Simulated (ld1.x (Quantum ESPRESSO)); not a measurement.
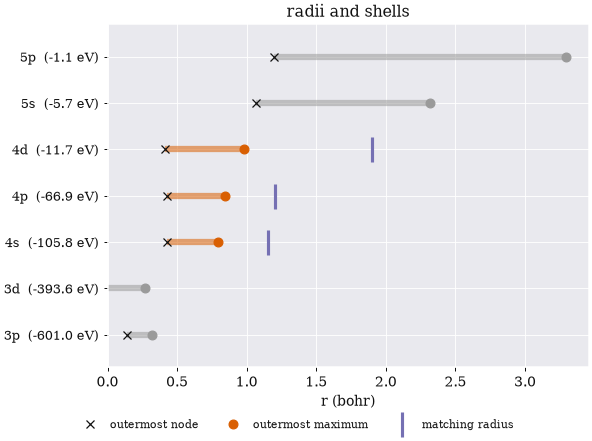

Fig. 1: Outer shells of the all-electron reference atom: each bar runs from the outermost node (or the nucleus) to the outermost maximum of u(r); the tick is the radius chosen for the pseudo-wave. Shells without a tick have no pseudo-wave of their own. Levels, nodes and maxima are from ld1.x, scalar-relativistic.

- Radii against the shells: 4s: 1.15 bohr, outside the maximum; 4p: 1.20 bohr, outside the maximum; 4d: 1.90 bohr, outside the maximum.

**Pseudopotential generation: Cd (part 1 of 2)**

Cadmium (Cd, Z = 48), core [Ar] 3d10, reference valence 4s2 4p6 4d10 5s2 5p0, valence charge 20. Computed at this level: TM potential, PBEsol, scalar-relativistic, made with ld1.x (Quantum ESPRESSO) 7.5.

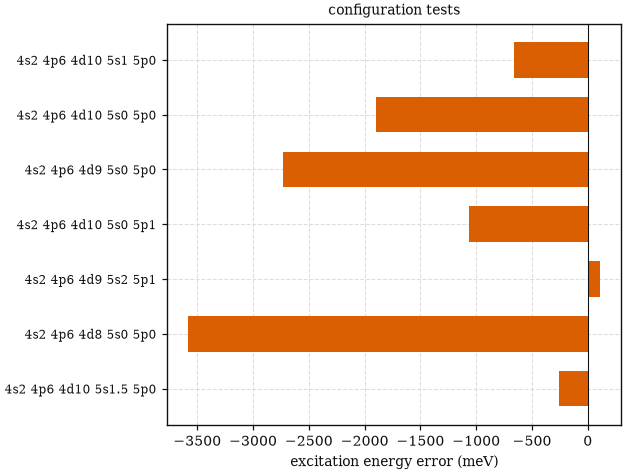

Fig. 2: Errors, all-electron minus pseudo, of the energies of valence configurations relative to the unpolarised reference 4s2 4p6 4d10 5s2 5p0.

- Worst configuration: 4s2 4p6 4d8 5s0 5p0 (charge +4): the error is -3583 meV on an all-electron energy of +118.44 eV relative to the reference, or 3 %. Note that the pseudo-atom misses its own reference levels by up to 0.40 eV.
- Errors in meV: 4s2 4p6 4d10 5s1 5p0: -657; 4s2 4p6 4d10 5s0 5p0: -1896; 4s2 4p6 4d9 5s0 5p0: -2734; 4s2 4p6 4d10 5s0 5p1: -1067; 4s2 4p6 4d9 5s2 5p1: +114; 4s2 4p6 4d8 5s0 5p0: -3583; 4s2 4p6 4d10 5s1.5 5p0: -262.

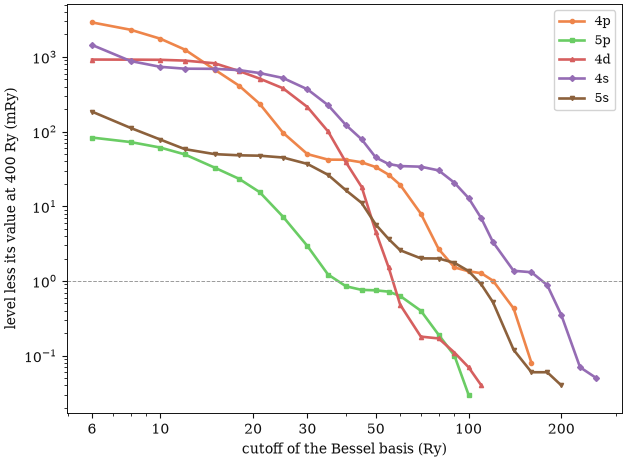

Fig. 3: The pseudo-atom Hamiltonian at the reference potential is diagonalised in spherical Bessel functions (20 bohr box) up to the cutoff. Curves: distance of each valence level from its value at 400 Ry.

- Cutoffs for 10 and 1 mRy in the occupation-weighted sum of levels: 140 Ry and 200 Ry, on the ladder of cutoffs that was run.
- Cutoffs from which each level stays within 1 mRy: 4p: 140 Ry; 5p: 40 Ry; 4d: 60 Ry; 4s: 180 Ry; 5s: 110 Ry.
- Hardest occupied shell: 4s: its level needs 180 Ry to come within 1 mRy, against 140 Ry for 4p. The potential isn't sound: the pseudo-atom misses its own reference levels by up to 0.40 eV.

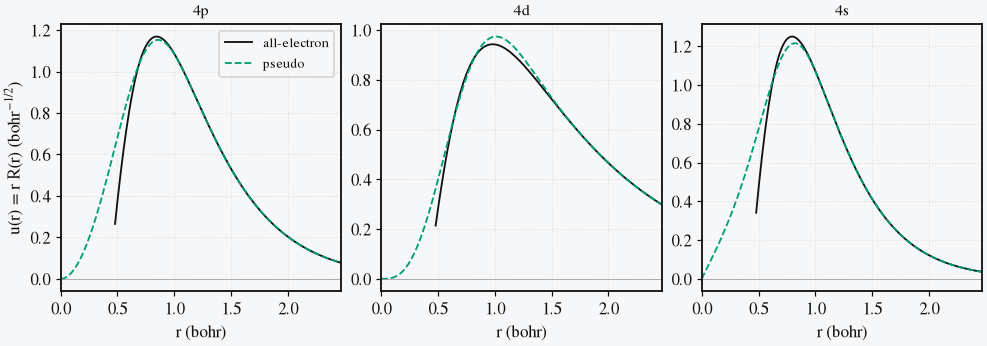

Fig. 4: Pseudo-waves (dashed) against the all-electron radial functions (solid). The innermost oscillations of some all-electron curves aren't drawn. Reference configuration 4s2 4p6 4d10 5s2 5p0.

- Matching radii: 4p at 1.20 bohr; 4d at 1.90 bohr; 4s at 1.15 bohr. The curves merge smoothly, so the plot gives these only roughly.
- Nodes of the pseudo-waves: 4p has no node; 4d has no node; 4s has no node.
- Cutoffs needed: 140 Ry (loose) and 200 Ry (tight), as the cutoffs, on a coarse ladder, from which the occupation-weighted sum of valence levels, in a spherical-Bessel basis at the reference potential, stays within 10 and 1 mRy of its value at 400 Ry.

Input and output of the run follow.

**The input**
```
 &input
   title='Cd', zed=48., rel=1, dft='PBESOL', iswitch=3,
   config='[Kr] 4d10 5s2 5p0',
   nld=3, rlderiv=2.05, eminld=-10.0, emaxld=5.0, deld=0.04
 /
 &inputp
   pseudotype=2, tm=.true., lloc=0,
   nlcc=.true., new_core_ps=.true., rcore=0.75,
   file_pseudopw='Cd.UPF', file_wfcaegen='ae.wfc', file_wfcncgen='nc.wfc', file_beta='beta', file_chi='chi'
 /
3
4P  2  1   6.00   0.00  1.20  1.20  0.0
4D  3  2  10.00   0.00  1.90  1.90  0.0
4S  1  0   2.00   0.00  1.15  1.15  0.0
 &test
   configts(1)='4s2 4p6 4d10 5s2 5p0'
 /
```

**Input of the test run**
```
 &input
   title='Cd', zed=48., rel=1, dft='PBESOL', iswitch=2,
   config='[Kr] 4d10 5s2 5p0'
 /
 &test
   file_pseudo='Cd.UPF', nconf=8,
   configts(1)='4s2 4p6 4d10 5s2 5p0',
   configts(2)='4s2 4p6 4d10 5s1 5p0',
   configts(3)='4s2 4p6 4d10 5s0 5p0',
   configts(4)='4s2 4p6 4d9 5s0 5p0',
   configts(5)='4s2 4p6 4d10 5s0 5p1',
   configts(6)='4s2 4p6 4d9 5s2 5p1',
   configts(7)='4s2 4p6 4d8 5s0 5p0',
   configts(8)='4s2 4p6 4d10 5s1.5 5p0'
 /
```

Run as:
```bash
ld1.x < Cd.in > Cd.out
```

**Log**
```
     Program LD1 v.7.5
     --------------------------- All-electron run ----------------------------

     Cd
     scalar relativistic calculation

     atomic number is 48.00
     dft =PBESOL   lsd =0 sic =0 latt =0  beta=0.20 tr2=1.0E-14
     Exchange-correlation= PBESOL
                           (   1   4  10   8   0   0   0)
     mesh =1239 r(mesh) =  99.86297 a.u. xmin = -7.00 dx = 0.01250
     1 Ry =  13.60569312 eV, c = 137.03599908

     n l     nl                  e(Ry)          e(Ha)          e(eV)
     1 0     1S 1( 2.00)     -1948.5419      -974.2710    -26511.2638
     2 0     2S 1( 2.00)      -289.3024      -144.6512     -3936.1598
     2 1     2P 1( 6.00)      -259.6343      -129.8172     -3532.5047
     3 0     3S 1( 2.00)       -53.9019       -26.9510      -733.3728
     3 1     3P 1( 6.00)       -44.1715       -22.0857      -600.9833
     4 0     4S 1( 2.00)        -7.7767        -3.8884      -105.8080
     4 1     4P 1( 6.00)        -4.9165        -2.4583       -66.8930
     3 2     3D 1(10.00)       -28.9323       -14.4661      -393.6440
     4 2     4D 1(10.00)        -0.8621        -0.4310       -11.7294
     5 0     5S 1( 2.00)        -0.4189        -0.2095        -5.6996
     5 1     5P 1( 0.00)        -0.0840        -0.0420        -1.1428

     final scf error:  6.7E-15 reached in  29 iterations

     Etot =  -11184.104612 Ry,   -5592.052306 Ha, -152167.495206 eV

     Ekin =   11637.178149 Ry,    5818.589075 Ha,  158331.874715 eV
     Encl =  -27047.275455 Ry,  -13523.637727 Ha, -367996.929648 eV
     Eh   =    4529.329114 Ry,    2264.664557 Ha,   61624.661972 eV
     Exc  =    -303.336420 Ry,    -151.668210 Ha,   -4127.102245 eV

     normalization and overlap integrals

     s(1S/1S) =  1.000000  <r> =   0.0304  <r2> =    0.0013  r(max) =   0.0196
     s(2S/2S) =  1.000000  <r> =   0.1317  <r2> =    0.0204  r(max) =   0.1112
     s(2P/2P) =  1.000000  <r> =   0.1149  <r2> =    0.0161  r(max) =   0.0888
     s(3S/3S) =  1.000000  <r> =   0.3586  <r2> =    0.1470  r(max) =   0.3259
     s(3P/3P) =  1.000000  <r> =   0.3573  <r2> =    0.1482  r(max) =   0.3178
     s(4S/4S) =  1.000000  <r> =   0.8789  <r2> =    0.8756  r(max) =   0.7916
     s(4P/4P) =  1.000000  <r> =   0.9602  <r2> =    1.0571  r(max) =   0.8427
     s(3D/3D) =  1.000000  <r> =   0.3348  <r2> =    0.1334  r(max) =   0.2668
     s(4D/4D) =  1.000000  <r> =   1.2908  <r2> =    2.0377  r(max) =   0.9790
     s(5S/5S) =  1.000000  <r> =   2.8796  <r2> =    9.6109  r(max) =   2.3194
     s(5P/5P) =  1.000000  <r> =   4.5063  <r2> =   24.6582  r(max) =   3.2914

     ------------------------ End of All-electron run ------------------------

     --------------------- Generating NC pseudopotential ---------------------

      Generating local pot.: lloc=0, matching radius rcloc =   1.1500

      Computing core charge for nlcc:

       r > 0.75 : true rho core
      Core charge pseudized with two Bessel functions
      Integrated core pseudo-charge :   9.40

      Wfc   4P  rcut= 1.196  Using Troullier-Martins method

      Wfc   4D  rcut= 1.923  Using Troullier-Martins method

     ------------------- End of pseudopotential generation -------------------

     --------------------------- All-electron run ----------------------------

     Cd
     scalar relativistic calculation

     atomic number is 48.00
     dft =PBESOL   lsd =0 sic =0 latt =0  beta=0.20 tr2=1.0E-14
     Exchange-correlation= PBESOL
                           (   1   4  10   8   0   0   0)
     mesh =1239 r(mesh) =  99.86297 a.u. xmin = -7.00 dx = 0.01250
     1 Ry =  13.60569312 eV, c = 137.03599908

     n l     nl                  e(Ry)          e(Ha)          e(eV)
     1 0     1S 1( 2.00)     -1948.5419      -974.2710    -26511.2638
     2 0     2S 1( 2.00)      -289.3024      -144.6512     -3936.1598
     2 1     2P 1( 6.00)      -259.6343      -129.8172     -3532.5047
     3 0     3S 1( 2.00)       -53.9019       -26.9510      -733.3728
     3 1     3P 1( 6.00)       -44.1715       -22.0857      -600.9833
     4 0     4S 1( 2.00)        -7.7767        -3.8884      -105.8080
     4 1     4P 1( 6.00)        -4.9165        -2.4583       -66.8930
     3 2     3D 1(10.00)       -28.9323       -14.4661      -393.6440
     4 2     4D 1(10.00)        -0.8621        -0.4310       -11.7294
     5 0     5S 1( 2.00)        -0.4189        -0.2095        -5.6996
     5 1     5P 1( 0.00)        -0.0840        -0.0420        -1.1428

     final scf error:  6.7E-15 reached in  29 iterations

     Etot =  -11184.104612 Ry,   -5592.052306 Ha, -152167.495206 eV

     Ekin =   11637.178149 Ry,    5818.589075 Ha,  158331.874715 eV
     Encl =  -27047.275455 Ry,  -13523.637727 Ha, -367996.929648 eV
     Eh   =    4529.329114 Ry,    2264.664557 Ha,   61624.661972 eV
     Exc  =    -303.336420 Ry,    -151.668210 Ha,   -4127.102245 eV

     normalization and overlap integrals

     s(1S/1S) =  1.000000  <r> =   0.0304  <r2> =    0.0013  r(max) =   0.0196
     s(2S/2S) =  1.000000  <r> =   0.1317  <r2> =    0.0204  r(max) =   0.1112
     s(2P/2P) =  1.000000  <r> =   0.1149  <r2> =    0.0161  r(max) =   0.0888
     s(3S/3S) =  1.000000  <r> =   0.3586  <r2> =    0.1470  r(max) =   0.3259
     s(3P/3P) =  1.000000  <r> =   0.3573  <r2> =    0.1482  r(max) =   0.3178
     s(4S/4S) =  1.000000  <r> =   0.8789  <r2> =    0.8756  r(max) =   0.7916
     s(4P/4P) =  1.000000  <r> =   0.9602  <r2> =    1.0571  r(max) =   0.8427
     s(3D/3D) =  1.000000  <r> =   0.3348  <r2> =    0.1334  r(max) =   0.2668
     s(4D/4D) =  1.000000  <r> =   1.2908  <r2> =    2.0377  r(max) =   0.9790
     s(5S/5S) =  1.000000  <r> =   2.8796  <r2> =    9.6109  r(max) =   2.3194
     s(5P/5P) =  1.000000  <r> =   4.5063  <r2> =   24.6582  r(max) =   3.2914

     ------------------------ End of All-electron run ------------------------

     Computing logarithmic derivative in   2.05972
     Computing logarithmic derivative in   2.05972
     Computing the partial wave expansion
       no projector for channel:   0
     R is outside the sphere for l=    1 j= 0.00
     R is outside the sphere for l=    2 j= 0.00

     ---------------------- Testing the pseudopotential ----------------------

     Cd
     scalar relativistic calculation

     atomic number is 48.00   valence charge is 20.00
     dft =PBESOL   lsd =0 sic =0 latt =0  beta=0.20 tr2=1.0E-14
     mesh =1239 r(mesh) =  99.86297 xmin = -7.00 dx = 0.01250

     n l     nl             e AE (Ry)        e PS (Ry)    De AE-PS (Ry)
     1 0     4S   1( 2.00)       -7.77674       -7.77679        0.00004
     2 1     4P   1( 6.00)       -4.91654       -4.91659        0.00005
     3 2     4D   1(10.00)       -0.86209       -0.86210        0.00000
     2 0     5S   1( 2.00)       -0.41891       -0.44819        0.02928  !
     3 1     5P   1( 0.00)       -0.08400       -0.08877        0.00478

     eps = 2.8E-15  iter = 22

     Etot =  -11184.104612 Ry,   -5592.052306 Ha, -152167.495206 eV
     Etotps =  -359.093139 Ry,    -179.546569 Ha,   -4885.711051 eV

     Ekin =     118.647758 Ry,      59.323879 Ha,    1614.284980 eV
     Encl =    -697.469599 Ry,    -348.734799 Ha,   -9489.557323 eV
     Ehrt =     288.457959 Ry,     144.228980 Ha,    3924.670476 eV
     Ecxc =     -58.307137 Ry,     -29.153569 Ha,    -793.309017 eV
     (Ecc =     -24.218719 Ry,     -12.109360 Ha,    -329.512459 eV)
     Epseu=     -10.422120 Ry,      -5.211060 Ha,    -141.800167 eV

     ---------------------- End of pseudopotential test ----------------------
```

**Output of the test run (extracts)**
```
     ---------------------- Testing the pseudopotential ----------------------

     Cd
     scalar relativistic calculation

     atomic number is 48.00   valence charge is 20.00
     dft =PBESOL   lsd =0 sic =0 latt =0  beta=0.20 tr2=1.0E-14
     mesh =1239 r(mesh) =  99.86297 xmin = -7.00 dx = 0.01250

     n l     nl             e AE (Ry)        e PS (Ry)    De AE-PS (Ry)
     1 0     4S   1( 2.00)       -7.77674       -7.77679        0.00004
     2 1     4P   1( 6.00)       -4.91654       -4.91659        0.00005
     3 2     4D   1(10.00)       -0.86209       -0.86210        0.00000
     2 0     5S   1( 2.00)       -0.41891       -0.44819        0.02928  !
     3 1     5P   1( 0.00)       -0.08400       -0.08877        0.00478

     eps = 2.9E-15  iter = 22

     Etot =  -11184.104612 Ry,   -5592.052306 Ha, -152167.495206 eV
     Etotps =  -359.093139 Ry,    -179.546569 Ha,   -4885.711050 eV

     Ekin =     118.647758 Ry,      59.323879 Ha,    1614.284981 eV
     Encl =    -697.469599 Ry,    -348.734799 Ha,   -9489.557322 eV
     Ehrt =     288.457959 Ry,     144.228980 Ha,    3924.670475 eV
     Ecxc =     -58.307137 Ry,     -29.153569 Ha,    -793.309017 eV
     (Ecc =     -24.218719 Ry,     -12.109360 Ha,    -329.512459 eV)
     Epseu=     -10.422120 Ry,      -5.211060 Ha,    -141.800167 eV

     ---------------------- End of pseudopotential test ----------------------

     ---------------------- Testing the pseudopotential ----------------------

     Cd
     scalar relativistic calculation

     atomic number is 48.00   valence charge is 20.00
     dft =PBESOL   lsd =0 sic =0 latt =0  beta=0.20 tr2=1.0E-14
     mesh =1239 r(mesh) =  99.86297 xmin = -7.00 dx = 0.01250

     n l     nl             e AE (Ry)        e PS (Ry)    De AE-PS (Ry)
     1 0     4S   1( 2.00)       -8.42722       -8.46011        0.03289  !
     2 1     4P   1( 6.00)       -5.56824       -5.59965        0.03141  !
     3 2     4D   1(10.00)       -1.50830       -1.53727        0.02898  !
     2 0     5S   1( 1.00)       -0.96115       -1.02950        0.06835  !
     3 1     5P   1( 0.00)       -0.53706       -0.57823        0.04117  !

     eps = 5.3E-15  iter = 17

     Etot =  -11183.420454 Ry,   -5591.710227 Ha, -152158.186757 eV
     Etotps =  -358.360683 Ry,    -179.180342 Ha,   -4875.745484 eV
     dEtot_ae =       0.684158 Ry
     dEtot_ps =       0.732456 Ry,   Delta E=      -0.048297 Ry

     Ekin =     118.792977 Ry,      59.396488 Ha,    1616.260787 eV
     Encl =    -684.151693 Ry,    -342.075847 Ha,   -9308.357988 eV
     Ehrt =     275.280882 Ry,     137.640441 Ha,    3745.387206 eV
     Ecxc =     -57.752753 Ry,     -28.876376 Ha,    -785.766230 eV
     (Ecc =     -24.218719 Ry,     -12.109360 Ha,    -329.512459 eV)
     Epseu=     -10.530096 Ry,      -5.265048 Ha,    -143.269259 eV

     ---------------------- End of pseudopotential test ----------------------

     ---------------------- Testing the pseudopotential ----------------------

     Cd
     scalar relativistic calculation

     atomic number is 48.00   valence charge is 20.00
     dft =PBESOL   lsd =0 sic =0 latt =0  beta=0.20 tr2=1.0E-14
     mesh =1239 r(mesh) =  99.86297 xmin = -7.00 dx = 0.01250

     n l     nl             e AE (Ry)        e PS (Ry)    De AE-PS (Ry)
     1 0     4S   1( 2.00)       -9.16611       -9.23418        0.06807  !
     2 1     4P   1( 6.00)       -6.30797       -6.37235        0.06437  !
     3 2     4D   1(10.00)       -2.23716       -2.29639        0.05923  !
     2 0     5S   1( 0.00)       -1.56003       -1.67440        0.11437  !
     3 1     5P   1( 0.00)       -1.06064       -1.14919        0.08855  !

     eps = 6.1E-15  iter = 17

     Etot =  -11182.163933 Ry,   -5591.081966 Ha, -152141.090921 eV
     Etotps =  -357.013105 Ry,    -178.506553 Ha,   -4857.410751 eV
     dEtot_ae =       1.940679 Ry
     dEtot_ps =       2.080034 Ry,   Delta E=      -0.139354 Ry

     Ekin =     118.844710 Ry,      59.422355 Ha,    1616.964653 eV
     Encl =    -669.130475 Ry,    -334.565238 Ha,   -9103.983906 eV
     Ehrt =     261.090366 Ry,     130.545183 Ha,    3552.315399 eV
     Ecxc =     -57.128406 Ry,     -28.564203 Ha,    -777.271567 eV
     (Ecc =     -24.218719 Ry,     -12.109360 Ha,    -329.512459 eV)
     Epseu=     -10.689300 Ry,      -5.344650 Ha,    -145.435329 eV

     ---------------------- End of pseudopotential test ----------------------

     ---------------------- Testing the pseudopotential ----------------------

     Cd
     scalar relativistic calculation

     atomic number is 48.00   valence charge is 20.00
     dft =PBESOL   lsd =0 sic =0 latt =0  beta=0.20 tr2=1.0E-14
     mesh =1239 r(mesh) =  99.86297 xmin = -7.00 dx = 0.01250

     n l     nl             e AE (Ry)        e PS (Ry)    De AE-PS (Ry)
     1 0     4S   1( 2.00)      -10.38619      -10.45661        0.07042  !
     2 1     4P   1( 6.00)       -7.51040       -7.57807        0.06767  !
     3 2     4D   1( 9.00)       -3.36669       -3.42908        0.06239  !
     2 0     5S   1( 0.00)       -2.36223       -2.50743        0.14521  !
     3 1     5P   1( 0.00)       -1.76486       -1.87988        0.11502  !

     eps = 8.9E-15  iter = 26

     Etot =  -11179.371135 Ry,   -5589.685567 Ha, -152103.092966 eV
     Etotps =  -354.158709 Ry,    -177.079355 Ha,   -4818.574714 eV
     dEtot_ae =       4.733477 Ry
     dEtot_ps =       4.934430 Ry,   Delta E=      -0.200952 Ry

     Ekin =     115.841455 Ry,      57.920727 Ha,    1576.103287 eV
     Encl =    -643.819556 Ry,    -321.909778 Ha,   -8759.611304 eV
     Ehrt =     240.297923 Ry,     120.148962 Ha,    3269.419800 eV
     Ecxc =     -55.857290 Ry,     -27.928645 Ha,    -759.977142 eV
     (Ecc =     -24.218719 Ry,     -12.109360 Ha,    -329.512459 eV)
     Epseu=     -10.621242 Ry,      -5.310621 Ha,    -144.509355 eV

     ---------------------- End of pseudopotential test ----------------------

     ---------------------- Testing the pseudopotential ----------------------

     Cd
     scalar relativistic calculation

     atomic number is 48.00   valence charge is 20.00
     dft =PBESOL   lsd =0 sic =0 latt =0  beta=0.20 tr2=1.0E-14
     mesh =1239 r(mesh) =  99.86297 xmin = -7.00 dx = 0.01250

     n l     nl             e AE (Ry)        e PS (Ry)    De AE-PS (Ry)
     1 0     4S   1( 2.00)       -8.54768       -8.58540        0.03772  !
     2 1     4P   1( 6.00)       -5.68887       -5.72402        0.03515  !
     3 2     4D   1(10.00)       -1.62350       -1.65469        0.03119  !
     2 0     5S   1( 0.00)       -1.03614       -1.10525        0.06911  !
     3 1     5P   1( 1.00)       -0.60057       -0.63668        0.03611  !

     eps = 9.4E-15  iter = 18

     Etot =  -11182.990587 Ry,   -5591.495293 Ha, -152152.338119 eV
     Etotps =  -357.900674 Ry,    -178.950337 Ha,   -4869.486743 eV
     dEtot_ae =       1.114025 Ry
     dEtot_ps =       1.192465 Ry,   Delta E=      -0.078439 Ry

     Ekin =     119.286774 Ry,      59.643387 Ha,    1622.979236 eV
     Encl =    -681.902833 Ry,    -340.951417 Ha,   -9277.760689 eV
     Ehrt =     273.006938 Ry,     136.503469 Ha,    3714.448622 eV
     Ecxc =     -57.600828 Ry,     -28.800414 Ha,    -783.699193 eV
     (Ecc =     -24.218719 Ry,     -12.109360 Ha,    -329.512459 eV)
     Epseu=     -10.690725 Ry,      -5.345362 Ha,    -145.454719 eV

     ---------------------- End of pseudopotential test ----------------------
```

(Continued in part 2.) Outcome of the run: generated; the pseudo-atom misses its reference levels by up to 0.40 eV (5s, which has no pseudo-wave of its own).

The calculation behind this took 1.8 s of wall time on one thread (processor not recorded).
